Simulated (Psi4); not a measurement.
**Run report: BF₂ (charge +1), excited-state calculation**

- system: BF₂, charge +1
- method: TDHF/cc-pwCVDZ, RHF (Psi4 1.11)

The geometry comes from this level: GFN2-xTB.

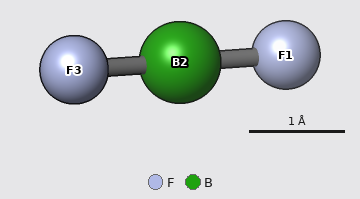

Fig. 1: The input geometry (ball-and-stick view, seen at a tilt; atoms are numbered from 1 in the order of the input). Bond lengths as drawn: B–F 1.22 Å.

Input (job.in):
```python
memory 1600 mb

molecule system {
  1 1
  F      0.327370     1.133870     0.305680
  B      0.000740    -0.000320     0.000370
  F     -0.328120    -1.133550    -0.306050
  symmetry c1
}

set {
  basis cc-pwCVDZ
  reference rhf
  scf_type df
  save_jk true
}

from psi4.driver.procrouting.response.scf_response import tdscf_excitations
result, w = energy("scf", return_wfn=True)
states = tdscf_excitations(w, states=10, tda=False)
```

Hardware: 1 thread of Intel Xeon (Sapphire Rapids), 16 GiB of memory available, shared host.

Run as:
```bash
psi4 -n 1 job.in job.out
```

Log:
```
Psi4 1.11 release

   => Loading Basis Set <=

    Name: CC-PWCVDZ
    Role: ORBITAL
    Keyword: BASIS

         ---------------------------------------------------------
                                   SCF
                              RHF Reference
                        1 Threads,   1525 MiB Core
         ---------------------------------------------------------

  ==> Geometry <==

    Molecular point group: c1
    Full point group: Cs

    Geometry (in Angstrom), charge = 1, multiplicity = 1:

       Center              X                  Y                   Z               Mass
    ------------   -----------------  -----------------  -----------------  -----------------
         F            0.433953474162     1.139279183865     0.000000000000    18.998403162730
         B            0.000964997248    -0.000373959841     0.000000000000    11.009305360000
         F           -0.434512676390    -1.139062479438    -0.000000000000    18.998403162730

  Running in c1 symmetry.

  Rotational constants: A = 1108486.96947  B =      0.29851  C =      0.29851 [cm^-1]
  Rotational constants: A = 33231603323.76396  B =   8948.96515  C =   8948.96274 [MHz]
  Nuclear repulsion =   56.645161755190436

  Charge       = 1
  Multiplicity = 1
  Electrons    = 22
  Nalpha       = 11
  Nbeta        = 11

  ==> Algorithm <==

  SCF Algorithm Type is DF.
  DIIS enabled.
  MOM disabled.
  Fractional occupation disabled.
  Guess Type is SAD.
  Energy threshold   = 1.00e-06
  Density threshold  = 1.00e-06
  Integral threshold = 1.00e-12

  ==> Primary Basis <==

  Basis Set: CC-PWCVDZ
    Blend: CC-PWCVDZ
    Number of shells: 24
    Number of basis functions: 54
    Number of Cartesian functions: 57
    Spherical Harmonics?: true
    Max angular momentum: 2

   => Loading Basis Set <=

    Name: (CC-PWCVDZ AUX)
    Role: JKFIT
    Keyword: DF_BASIS_SCF

  ==> Integral Setup <==

  DFHelper Memory: AOs need 0.005 GiB; user supplied 1.118 GiB.
  SCF_SUBTYPE=INCORE selected. In-core MEM_DF algorithm will be used.
  Using in-core AOs.

  ==> MemDFJK: Density-Fitted J/K Matrices <==

    J tasked:                   Yes
    K tasked:                   Yes
    wK tasked:                   No
    Memory [MiB]:              1144
    Algorithm:                 Core
    Schwarz Cutoff:           1E-12
    Mask sparsity (%):       2.8807
    Fitting Condition:        1E-10

   => Auxiliary Basis Set <=

  Basis Set: (CC-PWCVDZ AUX)
    Blend: CC-PVDZ-JKFIT
    Number of shells: 72
    Number of basis functions: 210
    Number of Cartesian functions: 243
    Spherical Harmonics?: true
    Max angular momentum: 3

  Minimum eigenvalue in the overlap matrix is 1.2993291221E-02.
  Reciprocal condition number of the overlap matrix is 4.0443020735E-03.
    Using symmetric orthogonalization.

  ==> Pre-Iterations <==

  SCF Guess: Superposition of Atomic Densities via on-the-fly atomic UHF (no occupation information).

   -------------------------
    Irrep   Nso     Nmo
   -------------------------
     A         54      54
   -------------------------
    Total      54      54
   -------------------------

  ==> Iterations <==

                           Total Energy        Delta E     RMS |[F,P]|

   @DF-RHF iter SAD:  -222.99922661238605   -2.22999e+02   0.00000e+00
   @DF-RHF iter   1:  -223.24540317655374   -2.46177e-01   7.10791e-03 ADIIS/DIIS
   @DF-RHF iter   2:  -223.29074116779083   -4.53380e-02   4.35045e-03 ADIIS/DIIS
   @DF-RHF iter   3:  -223.30568404952825   -1.49429e-02   5.66089e-04 ADIIS/DIIS
   @DF-RHF iter   4:  -223.30598533307258   -3.01284e-04   1.10832e-04 ADIIS/DIIS
   @DF-RHF iter   5:  -223.30600869501569   -2.33619e-05   3.06662e-05 DIIS
   @DF-RHF iter   6:  -223.30601157175371   -2.87674e-06   6.47200e-06 DIIS
   @DF-RHF iter   7:  -223.30601171259613   -1.40842e-07   4.72371e-07 DIIS
  Energy and wave function converged.

  ==> Post-Iterations <==

    Orbital Energies [Eh]
    ---------------------

    Doubly Occupied:

       1A    -26.722982     2A    -26.722968     3A     -8.181979
       4A     -2.050932     5A     -2.044978     6A     -1.182295
       7A     -1.175645     8A     -1.102876     9A     -1.102875
      10A     -1.044004    11A     -1.044004

    Virtual:

      12A     -0.161618    13A     -0.137131    14A     -0.137122
      15A      0.076886    16A      0.124686    17A      0.124686
      18A      0.248856    19A      0.503690    20A      0.503690
      21A      0.754623    22A      0.799979    23A      0.837560
      24A      0.837565    25A      1.130896    26A      1.130898
      27A      1.160934    28A      1.297457    29A      1.297458
      30A      1.779211    31A      2.047489    32A      2.125585
      33A      3.560109    34A      3.560109    35A      3.632268
      36A      3.632268    37A      3.640711    38A      3.640716
      39A      4.067370    40A      4.125260    41A      4.125262
      42A      4.347937    43A      6.309869    44A      6.309871
      45A      7.902292    46A     10.603925    47A     22.725314
      48A     22.725315    49A     22.838778    50A     22.838778
      51A     22.874851    52A     23.358049    53A     24.888781
      54A     24.992249

    Final Occupation by Irrep:
              A
    DOCC [    11 ]
    NA   [    11 ]
    NB   [    11 ]

  @DF-RHF Final Energy:  -223.30601171259613

   => Energetics <=

    Nuclear Repulsion Energy =             56.6451617551904363
    One-Electron Energy =                -415.1512884626725963
    Two-Electron Energy =                 135.2001149948860359
    Total Energy =                       -223.3060117125961312

Computation Completed

Properties will be evaluated at   0.000000,   0.000000,   0.000000 [a0]

Properties computed using the SCF density matrix

 Multipole Moments:

 ------------------------------------------------------------------------------------
     Multipole            Electronic (a.u.)      Nuclear  (a.u.)        Total (a.u.)
 ------------------------------------------------------------------------------------

 L = 1.  Multiply by 2.5417464519 to convert [e a0] to [Debye]
 Dipole X            :          0.0034443           -0.0003927            0.0030515
 Dipole Y            :         -0.0013491            0.0001522           -0.0011969
 Dipole Z            :          0.0000000           -0.0000000            0.0000000
 Magnitude           :                                                    0.0032778

 ------------------------------------------------------------------------------------

	total time  =          1 seconds =       0.02 minutes

******************************************************************************************
**********                               WARNING                                **********
**********       The names of excited state variables changed between 1.5       **********
**********     and 1.6. For a quick solution, remove the symmetry specifier     **********
**********   from the variable name. For full details, see 'Notes on Psivars'   **********
**********                        in the documentation.                         **********
******************************************************************************************

         ---------------------------------------------------------
                         TDSCF excitation energies
         ---------------------------------------------------------

  ==> Options <==

     Residual threshold  : 1.0000e-04
     Initial guess       : denominators
     Reference           : RHF
     Solver type         : RPA (Hamiltonian)

  ==> Requested Excitations <==

      10 singlet states with A symmetry

  ==> Seeking the lowest 10 singlet states with A symmetry

                        Generalized Hamiltonian Solver

  ==> Options <==

    Max number of iterations        = 60
    Eigenvector tolerance           = 1.0000e-04
    Max number of expansion vectors = 2000

  => Iterations <=
                              Max[D[value]]     Max[|R|]   # vectors
  HamiltonianSolver iter   1:   6.04614e-01  2.95604e-01     40
  HamiltonianSolver iter   2:   1.57240e-02  5.74538e-02     60
  HamiltonianSolver iter   3:   2.01074e-04  1.14703e-02     80
  HamiltonianSolver iter   4:   3.72092e-06  1.93445e-03    100
  HamiltonianSolver iter   5:   8.52549e-08  1.60676e-04    118
  HamiltonianSolver iter   6:   1.52203e-09  8.25831e-05    124      Converged

******************************************************************************************
**********                               WARNING                                **********
**********  Length-gauge rotatory strengths are **NOT** gauge-origin invariant  **********
******************************************************************************************

                                    Excitation Energy         Total Energy        Oscillator Strength             Rotatory Strength
     #   Sym: GS->ES (Trans)        au              eV              au          au (length)    au (velocity)    au (length)    au (velocity)
    ---- -------------------- --------------- --------------- --------------- --------------- --------------- --------------- ---------------
     1        A->A (1 A)       0.52314         14.23539       -222.78287       0.0000          0.0000          0.0000          0.0000
     2        A->A (1 A)       0.52320         14.23700       -222.78281       0.0000          0.0000         -0.0000         -0.0000
     3        A->A (1 A)       0.52481         14.28081       -222.78120       0.0000          0.0000         -0.0000         -0.0000
     4        A->A (1 A)       0.53009         14.42456       -222.77592       0.0000          0.0000          0.0000          0.0000
     5        A->A (1 A)       0.53009         14.42457       -222.77592       0.0000          0.0000         -0.0000         -0.0000
     6        A->A (1 A)       0.57581         15.66858       -222.73020       0.0001          0.0001         -0.0000         -0.0000
     7        A->A (1 A)       0.58789         15.99718       -222.71813       0.0018          0.0016         -0.0000         -0.0000
     8        A->A (1 A)       0.58789         15.99718       -222.71813       0.0018          0.0016         -0.0000         -0.0000
     9        A->A (1 A)       0.59051         16.06872       -222.71550       0.1294          0.1139          0.0000          0.0000
     10       A->A (1 A)       0.59052         16.06894       -222.71549       0.1294          0.1138         -0.0000         -0.0000

Contributing excitations and de-excitations
Only contributions with abs(coeff) > 1.00e-01 will be printed:

Excited State    1 (1 A):   0.52314 au   87.10 nm f = 0.0000
  Sums of squares: Xssq =  1.001729e+00; Yssq =  1.728997e-03; Xssq - Yssq =  1.000000e+00
      8a  ->  15a    -0.110077 ( 1.212%)
     10a  ->  12a    -0.954697 (91.145%)
     10a  ->  14a    -0.143639 ( 2.063%)
     10a  ->  18a     0.181752 ( 3.303%)
     11a  ->  13a    -0.100957 ( 1.019%)

Excited State    2 (1 A):   0.52320 au   87.09 nm f = 0.0000
  Sums of squares: Xssq =  1.001654e+00; Yssq =  1.654365e-03; Xssq - Yssq =  1.000000e+00
      9a  ->  15a    -0.112113 ( 1.257%)
     11a  ->  12a    -0.969970 (94.084%)
     11a  ->  18a     0.185199 ( 3.430%)

Excited State    3 (1 A):   0.52481 au   86.82 nm f = 0.0000
  Sums of squares: Xssq =  1.003636e+00; Yssq =  3.635563e-03; Xssq - Yssq =  1.000000e+00
     10a  ->  12a     0.171723 ( 2.949%)
     10a  ->  14a    -0.672677 (45.249%)
     10a  ->  16a    -0.135326 ( 1.831%)
     11a  ->  13a    -0.684772 (46.891%)
     11a  ->  17a    -0.138429 ( 1.916%)

Excited State    4 (1 A):   0.53009 au   85.95 nm f = 0.0000
  Sums of squares: Xssq =  1.002252e+00; Yssq =  2.252231e-03; Xssq - Yssq =  1.000000e+00
     10a  ->  13a    -0.689109 (47.487%)
     10a  ->  17a    -0.139608 ( 1.949%)
     11a  ->  14a    -0.689591 (47.554%)
     11a  ->  16a    -0.139573 ( 1.948%)

Excited State    5 (1 A):   0.53009 au   85.95 nm f = 0.0000
  Sums of squares: Xssq =  1.002252e+00; Yssq =  2.252234e-03; Xssq - Yssq =  1.000000e+00
     10a  ->  14a    -0.691510 (47.819%)
     10a  ->  16a    -0.139959 ( 1.959%)
     11a  ->  13a     0.687179 (47.221%)
     11a  ->  17a     0.139219 ( 1.938%)

Excited State    6 (1 A):   0.57581 au   79.13 nm f = 0.0001
  Sums of squares: Xssq =  1.002839e+00; Yssq =  2.838541e-03; Xssq - Yssq =  1.000000e+00
      8a  ->  14a     0.685745 (47.025%)
      8a  ->  16a     0.151722 ( 2.302%)
      9a  ->  13a     0.685487 (46.989%)
      9a  ->  17a     0.151559 ( 2.297%)

Excited State    7 (1 A):   0.58789 au   77.50 nm f = 0.0018
  Sums of squares: Xssq =  1.001246e+00; Yssq =  1.245887e-03; Xssq - Yssq =  1.000000e+00
      8a  ->  13a     0.682472 (46.577%)
      8a  ->  17a     0.145980 ( 2.131%)
      9a  ->  12a     0.125280 ( 1.569%)
      9a  ->  14a     0.680801 (46.349%)
      9a  ->  16a     0.146053 ( 2.133%)

Excited State    8 (1 A):   0.58789 au   77.50 nm f = 0.0018
  Sums of squares: Xssq =  1.001246e+00; Yssq =  1.245910e-03; Xssq - Yssq =  1.000000e+00
      8a  ->  12a    -0.124818 ( 1.558%)
      8a  ->  14a    -0.678402 (46.023%)
      8a  ->  16a    -0.145538 ( 2.118%)
      9a  ->  13a     0.684943 (46.915%)
      9a  ->  17a     0.146510 ( 2.147%)

Excited State    9 (1 A):   0.59051 au   77.16 nm f = 0.1294
  Sums of squares: Xssq =  1.001156e+00; Yssq =  1.156291e-03; Xssq - Yssq =  1.000000e+00
      6a  ->  14a     0.125167 ( 1.567%)
      9a  ->  12a     0.949353 (90.127%)
      9a  ->  18a    -0.171559 ( 2.943%)
     11a  ->  15a     0.147609 ( 2.179%)

Excited State   10 (1 A):   0.59052 au   77.16 nm f = 0.1294
  Sums of squares: Xssq =  1.001157e+00; Yssq =  1.156952e-03; Xssq - Yssq =  1.000000e+00
      6a  ->  13a     0.125218 ( 1.568%)
      8a  ->  12a    -0.948851 (90.032%)
      8a  ->  14a     0.113244 ( 1.282%)
      8a  ->  18a     0.171535 ( 2.942%)
     10a  ->  15a    -0.147581 ( 2.178%)

******************************************************************************************
**********                               WARNING                                **********
**********       The names of excited state variables changed between 1.5       **********
**********     and 1.6. For a quick solution, remove the symmetry specifier     **********
**********   from the variable name. For full details, see 'Notes on Psivars'   **********
**********                        in the documentation.                         **********
******************************************************************************************

    Psi4 run time: 0:00:01.14
```

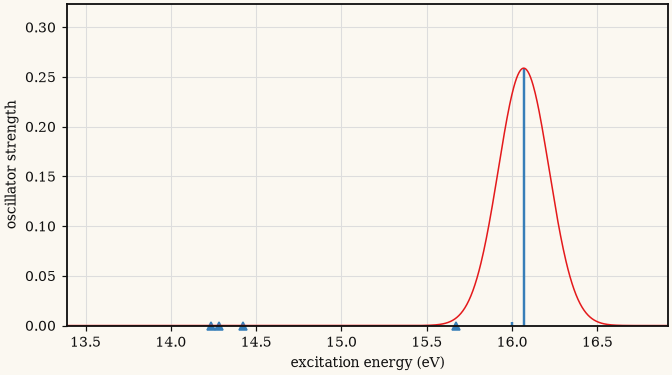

Fig. 2: Computed excitations as sticks (degenerate states added up, dark ones marked on the axis), with a Gaussian envelope of 0.35 eV full width at half maximum, scaled to the tallest. Of the 10 states the lowest lies at 14.24 eV (f = 0.000); the strongest line is at 16.07 eV, or 77 nm (f = 0.259, summed over 2 states that lie within 0.004 eV).

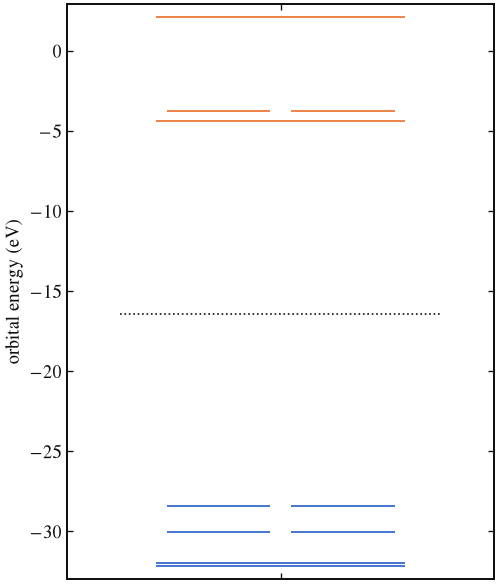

Fig. 3: Orbital energies near the frontier; the dotted line parts filled from empty levels, and levels within 0.02 eV of each other stand side by side. Highest filled −28.41 eV, lowest empty −4.40 eV, 24.01 eV apart.

Results in brief:

```tsv
quantity	value
outcome	converged
total energy	−223.306012 hartree
basis functions	54
HOMO	−28.41 eV
LUMO	−4.40 eV
lowest excitation	14.24 eV
wall time	2.1 s
peak memory	0.21 GiB
```
